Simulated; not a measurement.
# Molecular dynamics of H21O10F (part 1 of 3)

- system: H21O10F (disordered cell, 32 atoms in the cell)
- method: DFT PBE-D3(BJ), scalar-relativistic, plane waves, PAW, no spin polarisation

It belongs to a series of runs on one base structure; here: dynamics from the last frame of the run before.

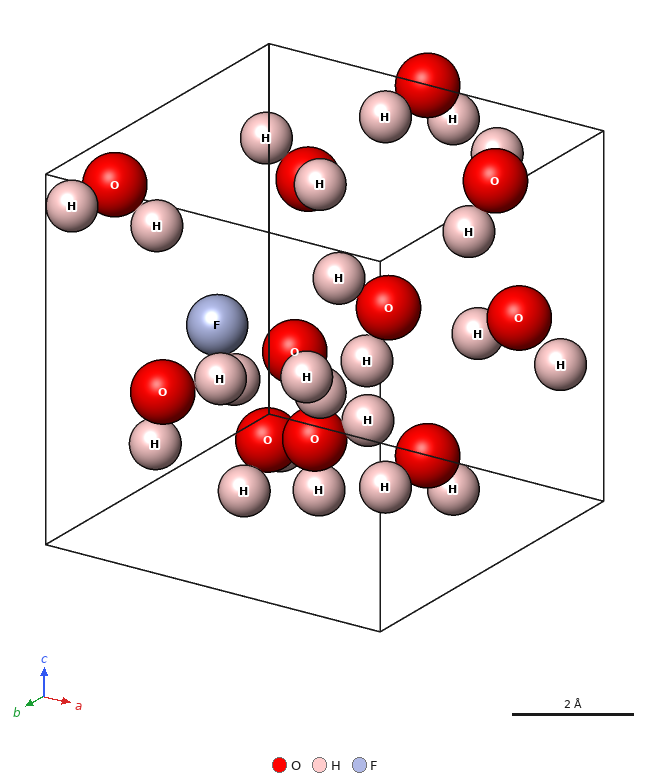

**Figure 1.** The starting structure (spheres-only view of the cell of the calculation, seen at an oblique angle).

Key numbers

- outcome: finished
- mean temperature over the second half: 283 K
- trajectory: 400 steps, 200 fs
- ensemble: nvt_langevin
- temperature in the input: 300.0 K
- time step: 0.5 fs
- electrons treated: 88
- potential energy (free energy of the electrons) (last step): −6821.0146 eV
- Fermi energy (last step): −0.005 eV
- largest force (length of the vector) (last step): 4.462 eV/Å
- hardware: 1 thread of AMD EPYC (Zen 5), 16 GiB of memory available, shared host
- wall time: 3.7 min
- peak memory: 0.51 GiB

Remarks

The k-point mesh may be coarse for a cell of this size, so the results may not be converged. So short a trajectory is not equilibrated. The logged temperature at the start can lie below the typed one, since it is counted over all degrees of freedom.

Input file
```yaml
crystal:
  lattice:
    - [6.698789, 0.0, 0.0]
    - [0.0, 6.698789, 0.0]
    - [0.0, 0.0, 6.698789]
  atoms:
    - { symbol: O, position: [0.24723763, 0.19485915, 0.76112788] }
    - { symbol: H, position: [0.13230887, 0.20991066, 0.85007787] }
    - { symbol: H, position: [0.20240884, 0.07401885, 0.69359914] }
    - { symbol: O, position: [0.02751739, 0.51663219, 0.24816716] }
    - { symbol: H, position: [0.07306495, 0.61845216, 0.15499885] }
    - { symbol: H, position: [0.13339135, 0.41705454, 0.27365041] }
    - { symbol: O, position: [0.7141529, 0.5345889, 0.64393708] }
    - { symbol: H, position: [0.57348973, 0.5453312, 0.69383811] }
    - { symbol: H, position: [0.72470275, 0.64687366, 0.54242741] }
    - { symbol: O, position: [0.45255338, 0.47313143, 0.20613762] }
    - { symbol: H, position: [0.52385499, 0.56056367, 0.11595825] }
    - { symbol: H, position: [0.54605271, 0.37502212, 0.24335804] }
    - { symbol: O, position: [0.58586583, 0.88243433, 0.37907193] }
    - { symbol: H, position: [0.68919917, 0.98126353, 0.42247505] }
    - { symbol: H, position: [0.54167599, 0.9220768, 0.24507898] }
    - { symbol: O, position: [0.13053416, 0.07991199, 0.22677053] }
    - { symbol: H, position: [0.10291175, -0.01453619, 0.11924939] }
    - { symbol: H, position: [0.24997384, 0.14523317, 0.16836635] }
    - { symbol: O, position: [0.87177239, 0.29198337, 0.93805179] }
    - { symbol: H, position: [0.9263868, 0.36577344, 1.05046724] }
    - { symbol: H, position: [0.85287308, 0.38250972, 0.82843998] }
    - { symbol: O, position: [0.52450727, 0.07549958, 1.0375107] }
    - { symbol: H, position: [0.64814524, 0.14543052, 1.00075825] }
    - { symbol: H, position: [0.42282533, 0.11191407, 0.94151281] }
    - { symbol: O, position: [0.83132961, 0.12462894, 0.49903431] }
    - { symbol: H, position: [0.80111139, 0.26458687, 0.49925933] }
    - { symbol: H, position: [0.94109527, 0.10428947, 0.39184417] }
    - { symbol: O, position: [1.06234128, 0.78360099, 0.91027716] }
    - { symbol: H, position: [0.94200033, 0.79482958, 0.82809939] }
    - { symbol: H, position: [1.16744048, 0.75283065, 0.81321716] }
    - { symbol: F, position: [0.34262156, 0.74494549, 0.58371746] }
    - { symbol: H, position: [0.44751275, 0.826891, 0.49061032] }
basis:
  ecutwfc: 420.0
kpoints:
  mp_grid: { grid: [1, 1, 1] }
hamiltonian:
  xc: pbe
  dispersion: d3bj
scf:
  occupations: { method: fermi_dirac, width: 0.02 }
  lower_state_search: "off"
md:
  timestep: 0.5
  n_steps: 400
  ensemble: nvt_langevin
  temperature: 300.0
  initial_velocities: maxwell_boltzmann
  seed: 100075
  friction: 0.005
  masses: [{ species: H, mass: 2.014 }]
```

Command:
```bash
dft run input.yaml --threads 1 --pin off --max-ram 3072MiB --backend cpu --events-out ev --progress --plain --runs-dir out
```

Output
```
Warning: md: disabling space-group detection — thermal motion breaks the input geometry's symmetry, so no spatial operation reduces the k-mesh or symmetrises the density; time reversal is kept, so that k and −k are solved as one point where they differ and the mesh holds both, and exact exchange and, on two spinor components, a DFT+U term hold to it where the run has them: on two components no moment then forms, and a state that bears one, which a typed moment (crystal.atoms[].spin; refused beside efield: under a hybrid functional) reaches, can lie lower, under hf by electronvolts; crystal.symmetry.detect: false (a key that needs symmetry detection or time reversal refuses this as the deck is read) with time_reversal: false beside it drops time reversal too
Engine: dft, x86_64-unknown-linux-gnu
Pseudopotentials: kind: paw
Pseudopotential: O, paw, valence charge 6, recommended cutoff 420 eV (normal), O.paw
Pseudopotential: H, paw, valence charge 1, recommended cutoff 420 eV (normal), H.paw
Pseudopotential: F, paw, valence charge 7, recommended cutoff 420 eV (normal), F.paw
Functional definition: PBE
  parameter kappa = 0.804
  parameter beta = 0.06672455060314922
  exchange = pbe_x(kappa = kappa, mu = beta*pi^2/3)
  correlation = pbe_c(beta = beta)
Crystal: 32 atoms, lattice volume = 300.600 Å³
Basis set: ecut = 420 eV, 5887 PW (Γ), exchange–correlation on 90×90×90 points (8 copies of the dense FFT grid, shifted against one another)
Bands: 76, of which v1, the nominal top of the filled ones, is band 44 counted from 1 (43 counted from 0)
Symmetry: 1 space group operations
k-points: 1
Non-local potential: O, projectors of the file, l = 0: 2, l = 1: 2, l = 2: 1
Non-local potential: H, projectors of the file, l = 0: 2, l = 1: 1
Non-local potential: F, projectors of the file, l = 0: 2, l = 1: 2, l = 2: 1
PAW form: soft (Blöchl's): semilocal exchange-correlation on the pseudo side does not see the compensation charge
PAW one-centre angular grid: O, 110 points (default); XC on 64 Gauss nodes
PAW one-centre angular grid: H, 110 points (default); XC on 64 Gauss nodes
PAW one-centre angular grid: F, 110 points (default); XC on 64 Gauss nodes
Initial density: superposition of atomic densities (neutral atoms: chi_scale 0, normalization atom), corrected by the library's trained network
Initial wavefunctions: pseudopotential atomic-orbital guess
Functional: x = pbe(κ = 0.804, μ = 0.2195149727645171), c = pbe(β = 0.06672455060314922)
SCF iter   1: F=—  HF=-6821.107180 eV  |F-HF|=—  |Δ(HF+E_count)|=         —  Δρ=3.24e-3  dr2=2.84e-2  ethr=1.77e-3  ⟨swp⟩=6.0  Hψ=346  notcnv=0  defer=12
preconditioner: auto → Resta (q_TF=auto, 2.223 Å⁻¹)  ε∞=2.2  [insulator: Δε(μ)=4.696 eV  Ē_g=18.238 eV  σ=0.020 eV  W_gap=1.00  n_scr=56 (ndim 8)  ℏωp=20.1 eV  f_vac=0.241  D(μ)=0.00/eV (n_scr^D=0)  ε∞_Penn≈2.2]
SCF iter   2: F=—  HF=-6821.092435 eV  |F-HF|=—  |Δ(HF+E_count)|=   1.47e-2  Δρ=1.48e-3  dr2=4.76e-3  ethr=3.23e-5  ⟨swp⟩=2.0  Hψ=115  notcnv=0  defer=27
SCF iter   3: F=—  HF=-6821.089071 eV  |F-HF|=—  |Δ(HF+E_count)|=   3.36e-3  Δρ=5.78e-4  dr2=1.19e-3  ethr=5.40e-6  ⟨swp⟩=2.0  Hψ=87  notcnv=0  defer=27
SCF iter   4: F=—  HF=-6821.088409 eV  |F-HF|=—  |Δ(HF+E_count)|=   6.62e-4  Δρ=1.59e-4  dr2=7.41e-5  ethr=1.35e-6  ⟨swp⟩=2.0  Hψ=86  notcnv=0  defer=27
SCF iter   5: F=—  HF=-6821.088270 eV  |F-HF|=—  |Δ(HF+E_count)|=   1.39e-4  Δρ=8.49e-5  dr2=1.48e-5  ethr=8.42e-8  ⟨swp⟩=2.0  Hψ=93  notcnv=0  defer=27
SCF iter   6: F=—  HF=-6821.088274 eV  |F-HF|=—  |Δ(HF+E_count)|=   4.78e-6  Δρ=2.39e-5  dr2=1.17e-6  ethr=1.68e-8  ⟨swp⟩=2.0  Hψ=93  notcnv=0  defer=27
SCF iter   7: F=—  HF=-6821.088274 eV  |F-HF|=—  |Δ(HF+E_count)|=   3.78e-8  Δρ=7.76e-6  dr2=1.30e-7  ethr=1.33e-9  ⟨swp⟩=2.0  Hψ=93  notcnv=0  defer=27
SCF iter   8: F=-6821.088275 eV  HF=-6821.088275 eV  |F-HF|=4.72e-9  |Δ(HF+E_count)|=   3.68e-8  Δρ=3.00e-6  dr2=2.13e-8  ethr=3.64e-11  ⟨swp⟩=5.0  Hψ=231  notcnv=0
SCF 1 converged in 8 iterations: F = -6821.088275 eV  dr2 = 2.13e-8
  greatest PAW one-centre occupation: 0.928 electrons in one spin orbital (limit 2), on the F atom at site 30 (counted from 0), in its partial waves of l = 0
md step     0: t =     0.00 fs  T =   290.6 K  F+E_penalty+E_count = -6821.08827452 eV  E_kin = 1.202118 eV  (8 SCF iters)
Initial density: handed on by an earlier stage of this run
Initial wavefunctions: those handed on with the density
iter 1 solved again at ethr=7.02e-6 eV; its pass at ethr=3.10e-3 eV (dr2=6.18e-3 eV) is discarded
SCF iter   1: F=—  HF=-6821.081796 eV  |F-HF|=—  |Δ(HF+E_count)|=         —  Δρ=2.06e-3  dr2=5.91e-3  ethr=7.02e-6  ⟨swp⟩=4.0  Hψ=364  notcnv=0
preconditioner: auto → Resta (q_TF=auto, 2.223 Å⁻¹)  ε∞=2.2  [insulator: Δε(μ)=4.674 eV  Ē_g=18.227 eV  σ=0.020 eV  W_gap=1.00  n_scr=56 (ndim 8)  ℏωp=20.1 eV  f_vac=0.248  D(μ)=0.00/eV (n_scr^D=0)  ε∞_Penn≈2.2]
SCF iter   2: F=—  HF=-6821.080888 eV  |F-HF|=—  |Δ(HF+E_count)|=   9.07e-4  Δρ=9.08e-4  dr2=8.44e-4  ethr=6.72e-6  ⟨swp⟩=2.0  Hψ=130  notcnv=0
SCF iter   3: F=—  HF=-6821.080906 eV  |F-HF|=—  |Δ(HF+E_count)|=   1.72e-5  Δρ=4.09e-4  dr2=1.80e-4  ethr=9.60e-7  ⟨swp⟩=2.0  Hψ=105  notcnv=0
SCF iter   4: F=—  HF=-6821.080946 eV  |F-HF|=—  |Δ(HF+E_count)|=   4.01e-5  Δρ=4.44e-5  dr2=6.37e-6  ethr=2.05e-7  ⟨swp⟩=2.0  Hψ=118  notcnv=0
SCF iter   5: F=—  HF=-6821.080773 eV  |F-HF|=—  |Δ(HF+E_count)|=   1.73e-4  Δρ=3.37e-5  dr2=2.46e-6  ethr=7.24e-9  ⟨swp⟩=2.0  Hψ=120  notcnv=0
SCF iter   6: F=—  HF=-6821.080773 eV  |F-HF|=—  |Δ(HF+E_count)|=   4.32e-7  Δρ=7.94e-6  dr2=1.51e-7  ethr=2.79e-9  ⟨swp⟩=2.0  Hψ=120  notcnv=0
SCF iter   7: F=-6821.080773 eV  HF=-6821.080773 eV  |F-HF|=9.61e-10  |Δ(HF+E_count)|=   5.29e-8  Δρ=1.65e-6  dr2=6.55e-9  ethr=3.64e-11  ⟨swp⟩=5.0  Hψ=207  notcnv=0
SCF 2 converged in 7 iterations: F = -6821.080773 eV  dr2 = 6.55e-9
md step     1: t =     0.50 fs  T =   289.2 K  F+E_penalty+E_count = -6821.08077276 eV  E_kin = 1.196329 eV  (7 SCF iters)
[... from here on the SCF iterations and repeated set-up lines of each step are left out, up to the last step ...]
md step     2: t =     1.00 fs  T =   284.8 K  F+E_penalty+E_count = -6821.06833040 eV  E_kin = 1.177833 eV  (7 SCF iters)
md step     3: t =     1.50 fs  T =   278.8 K  F+E_penalty+E_count = -6821.05023044 eV  E_kin = 1.153186 eV  (7 SCF iters)
md step     4: t =     2.00 fs  T =   272.3 K  F+E_penalty+E_count = -6821.02937411 eV  E_kin = 1.126390 eV  (7 SCF iters)
md step     5: t =     2.50 fs  T =   275.7 K  F+E_penalty+E_count = -6821.00736405 eV  E_kin = 1.140415 eV  (4 SCF iters)
md step     6: t =     3.00 fs  T =   271.4 K  F+E_penalty+E_count = -6820.98851041 eV  E_kin = 1.122622 eV  (4 SCF iters)
md step     7: t =     3.50 fs  T =   269.7 K  F+E_penalty+E_count = -6820.97714446 eV  E_kin = 1.115630 eV  (5 SCF iters)
md step     8: t =     4.00 fs  T =   268.3 K  F+E_penalty+E_count = -6820.97533682 eV  E_kin = 1.109789 eV  (5 SCF iters)
md step     9: t =     4.50 fs  T =   261.4 K  F+E_penalty+E_count = -6820.98072940 eV  E_kin = 1.081325 eV  (4 SCF iters)
md step    10: t =     5.00 fs  T =   260.4 K  F+E_penalty+E_count = -6820.98723056 eV  E_kin = 1.077102 eV  (7 SCF iters)
md step    11: t =     5.50 fs  T =   264.1 K  F+E_penalty+E_count = -6820.99062290 eV  E_kin = 1.092268 eV  (5 SCF iters)
md step    12: t =     6.00 fs  T =   263.3 K  F+E_penalty+E_count = -6820.98876053 eV  E_kin = 1.089212 eV  (5 SCF iters)
md step    13: t =     6.50 fs  T =   268.4 K  F+E_penalty+E_count = -6820.98272545 eV  E_kin = 1.110086 eV  (5 SCF iters)
md step    14: t =     7.00 fs  T =   265.4 K  F+E_penalty+E_count = -6820.97585267 eV  E_kin = 1.097814 eV  (4 SCF iters)
md step    15: t =     7.50 fs  T =   273.4 K  F+E_penalty+E_count = -6820.97202364 eV  E_kin = 1.130983 eV  (5 SCF iters)
md step    16: t =     8.00 fs  T =   275.7 K  F+E_penalty+E_count = -6820.97399455 eV  E_kin = 1.140304 eV  (5 SCF iters)
md step    17: t =     8.50 fs  T =   277.8 K  F+E_penalty+E_count = -6820.98055770 eV  E_kin = 1.149169 eV  (5 SCF iters)
md step    18: t =     9.00 fs  T =   283.4 K  F+E_penalty+E_count = -6820.99042159 eV  E_kin = 1.172118 eV  (5 SCF iters)
md step    19: t =     9.50 fs  T =   283.5 K  F+E_penalty+E_count = -6821.00109663 eV  E_kin = 1.172832 eV  (5 SCF iters)
md step    20: t =    10.00 fs  T =   294.3 K  F+E_penalty+E_count = -6821.01240664 eV  E_kin = 1.217475 eV  (7 SCF iters)
md step    21: t =    10.50 fs  T =   297.9 K  F+E_penalty+E_count = -6821.02561928 eV  E_kin = 1.232260 eV  (5 SCF iters)
md step    22: t =    11.00 fs  T =   301.9 K  F+E_penalty+E_count = -6821.04248556 eV  E_kin = 1.248801 eV  (5 SCF iters)
md step    23: t =    11.50 fs  T =   300.8 K  F+E_penalty+E_count = -6821.06257554 eV  E_kin = 1.244375 eV  (5 SCF iters)
md step    24: t =    12.00 fs  T =   305.0 K  F+E_penalty+E_count = -6821.08469359 eV  E_kin = 1.261397 eV  (4 SCF iters)
md step    25: t =    12.50 fs  T =   313.1 K  F+E_penalty+E_count = -6821.10778017 eV  E_kin = 1.294881 eV  (5 SCF iters)
md step    26: t =    13.00 fs  T =   319.0 K  F+E_penalty+E_count = -6821.13098856 eV  E_kin = 1.319540 eV  (5 SCF iters)
md step    27: t =    13.50 fs  T =   331.3 K  F+E_penalty+E_count = -6821.15131884 eV  E_kin = 1.370486 eV  (5 SCF iters)
md step    28: t =    14.00 fs  T =   333.2 K  F+E_penalty+E_count = -6821.16188445 eV  E_kin = 1.378059 eV  (5 SCF iters)
md step    29: t =    14.50 fs  T =   324.6 K  F+E_penalty+E_count = -6821.15835732 eV  E_kin = 1.342613 eV  (5 SCF iters)
md step    30: t =    15.00 fs  T =   329.9 K  F+E_penalty+E_count = -6821.14135946 eV  E_kin = 1.364662 eV  (7 SCF iters)
md step    31: t =    15.50 fs  T =   325.8 K  F+E_penalty+E_count = -6821.11587103 eV  E_kin = 1.347808 eV  (5 SCF iters)
md step    32: t =    16.00 fs  T =   316.1 K  F+E_penalty+E_count = -6821.08849026 eV  E_kin = 1.307606 eV  (5 SCF iters)
md step    33: t =    16.50 fs  T =   305.1 K  F+E_penalty+E_count = -6821.06688160 eV  E_kin = 1.261843 eV  (5 SCF iters)
md step    34: t =    17.00 fs  T =   305.5 K  F+E_penalty+E_count = -6821.05794895 eV  E_kin = 1.263467 eV  (5 SCF iters)
md step    35: t =    17.50 fs  T =   297.6 K  F+E_penalty+E_count = -6821.06304738 eV  E_kin = 1.230862 eV  (4 SCF iters)
md step    36: t =    18.00 fs  T =   300.8 K  F+E_penalty+E_count = -6821.08033258 eV  E_kin = 1.244128 eV  (4 SCF iters)
md step    37: t =    18.50 fs  T =   312.0 K  F+E_penalty+E_count = -6821.10236522 eV  E_kin = 1.290523 eV  (5 SCF iters)
md step    38: t =    19.00 fs  T =   315.0 K  F+E_penalty+E_count = -6821.12335098 eV  E_kin = 1.302739 eV  (5 SCF iters)
md step    39: t =    19.50 fs  T =   317.9 K  F+E_penalty+E_count = -6821.13943320 eV  E_kin = 1.314788 eV  (5 SCF iters)
md step    40: t =    20.00 fs  T =   313.4 K  F+E_penalty+E_count = -6821.14528209 eV  E_kin = 1.296384 eV  (7 SCF iters)
md step    41: t =    20.50 fs  T =   306.6 K  F+E_penalty+E_count = -6821.14028673 eV  E_kin = 1.268281 eV  (5 SCF iters)
md step    42: t =    21.00 fs  T =   301.4 K  F+E_penalty+E_count = -6821.12908118 eV  E_kin = 1.246889 eV  (5 SCF iters)
md step    43: t =    21.50 fs  T =   299.6 K  F+E_penalty+E_count = -6821.11484614 eV  E_kin = 1.239088 eV  (5 SCF iters)
md step    44: t =    22.00 fs  T =   299.4 K  F+E_penalty+E_count = -6821.09814034 eV  E_kin = 1.238420 eV  (4 SCF iters)
md step    45: t =    22.50 fs  T =   303.0 K  F+E_penalty+E_count = -6821.08423300 eV  E_kin = 1.253500 eV  (5 SCF iters)
md step    46: t =    23.00 fs  T =   295.1 K  F+E_penalty+E_count = -6821.07543217 eV  E_kin = 1.220617 eV  (5 SCF iters)
md step    47: t =    23.50 fs  T =   285.7 K  F+E_penalty+E_count = -6821.07176317 eV  E_kin = 1.181542 eV  (5 SCF iters)
md step    48: t =    24.00 fs  T =   286.9 K  F+E_penalty+E_count = -6821.07767920 eV  E_kin = 1.186566 eV  (5 SCF iters)
md step    49: t =    24.50 fs  T =   293.1 K  F+E_penalty+E_count = -6821.09539918 eV  E_kin = 1.212379 eV  (4 SCF iters)
md step    50: t =    25.00 fs  T =   296.6 K  F+E_penalty+E_count = -6821.12217337 eV  E_kin = 1.226637 eV  (7 SCF iters)
md step    51: t =    25.50 fs  T =   298.7 K  F+E_penalty+E_count = -6821.15527055 eV  E_kin = 1.235540 eV  (5 SCF iters)
md step    52: t =    26.00 fs  T =   302.2 K  F+E_penalty+E_count = -6821.19018871 eV  E_kin = 1.250007 eV  (4 SCF iters)
md step    53: t =    26.50 fs  T =   319.7 K  F+E_penalty+E_count = -6821.22123802 eV  E_kin = 1.322567 eV  (5 SCF iters)
md step    54: t =    27.00 fs  T =   320.1 K  F+E_penalty+E_count = -6821.24177502 eV  E_kin = 1.324159 eV  (5 SCF iters)
md step    55: t =    27.50 fs  T =   318.7 K  F+E_penalty+E_count = -6821.24607556 eV  E_kin = 1.318330 eV  (4 SCF iters)
md step    56: t =    28.00 fs  T =   315.6 K  F+E_penalty+E_count = -6821.23055893 eV  E_kin = 1.305320 eV  (5 SCF iters)
md step    57: t =    28.50 fs  T =   304.8 K  F+E_penalty+E_count = -6821.19824964 eV  E_kin = 1.260863 eV  (4 SCF iters)
md step    58: t =    29.00 fs  T =   295.7 K  F+E_penalty+E_count = -6821.15977110 eV  E_kin = 1.223069 eV  (5 SCF iters)
md step    59: t =    29.50 fs  T =   281.4 K  F+E_penalty+E_count = -6821.12474422 eV  E_kin = 1.163897 eV  (5 SCF iters)
md step    60: t =    30.00 fs  T =   270.4 K  F+E_penalty+E_count = -6821.10011972 eV  E_kin = 1.118506 eV  (7 SCF iters)
md step    61: t =    30.50 fs  T =   263.2 K  F+E_penalty+E_count = -6821.09264295 eV  E_kin = 1.088703 eV  (5 SCF iters)
md step    62: t =    31.00 fs  T =   265.6 K  F+E_penalty+E_count = -6821.10520115 eV  E_kin = 1.098594 eV  (5 SCF iters)
md step    63: t =    31.50 fs  T =   272.1 K  F+E_penalty+E_count = -6821.13197294 eV  E_kin = 1.125522 eV  (5 SCF iters)
md step    64: t =    32.00 fs  T =   281.9 K  F+E_penalty+E_count = -6821.16624837 eV  E_kin = 1.166088 eV  (5 SCF iters)
md step    65: t =    32.50 fs  T =   292.4 K  F+E_penalty+E_count = -6821.19994417 eV  E_kin = 1.209335 eV  (5 SCF iters)
md step    66: t =    33.00 fs  T =   303.5 K  F+E_penalty+E_count = -6821.22674520 eV  E_kin = 1.255337 eV  (5 SCF iters)
md step    67: t =    33.50 fs  T =   303.8 K  F+E_penalty+E_count = -6821.24196606 eV  E_kin = 1.256440 eV  (5 SCF iters)
md step    68: t =    34.00 fs  T =   307.0 K  F+E_penalty+E_count = -6821.24565930 eV  E_kin = 1.269713 eV  (4 SCF iters)
md step    69: t =    34.50 fs  T =   304.5 K  F+E_penalty+E_count = -6821.23815948 eV  E_kin = 1.259332 eV  (5 SCF iters)
md step    70: t =    35.00 fs  T =   303.8 K  F+E_penalty+E_count = -6821.22216288 eV  E_kin = 1.256472 eV  (7 SCF iters)
md step    71: t =    35.50 fs  T =   298.3 K  F+E_penalty+E_count = -6821.20496109 eV  E_kin = 1.233921 eV  (5 SCF iters)
md step    72: t =    36.00 fs  T =   298.2 K  F+E_penalty+E_count = -6821.19199427 eV  E_kin = 1.233650 eV  (5 SCF iters)
md step    73: t =    36.50 fs  T =   298.2 K  F+E_penalty+E_count = -6821.18792459 eV  E_kin = 1.233415 eV  (5 SCF iters)
md step    74: t =    37.00 fs  T =   304.8 K  F+E_penalty+E_count = -6821.19602438 eV  E_kin = 1.260838 eV  (5 SCF iters)
md step    75: t =    37.50 fs  T =   305.2 K  F+E_penalty+E_count = -6821.21248306 eV  E_kin = 1.262516 eV  (5 SCF iters)
md step    76: t =    38.00 fs  T =   307.8 K  F+E_penalty+E_count = -6821.23423293 eV  E_kin = 1.273149 eV  (5 SCF iters)
md step    77: t =    38.50 fs  T =   310.0 K  F+E_penalty+E_count = -6821.25960307 eV  E_kin = 1.282203 eV  (5 SCF iters)
automatic band count: iteration 1 solves 51 bands in place of 76: the levels show a gap, and the empty bands left out lie too high to hold c
[...]
md step   400: t =   200.00 fs  T =   234.9 K  F+E_penalty+E_count = -6821.01455752 eV  E_kin = 0.971750 eV  (8 SCF iters)
```
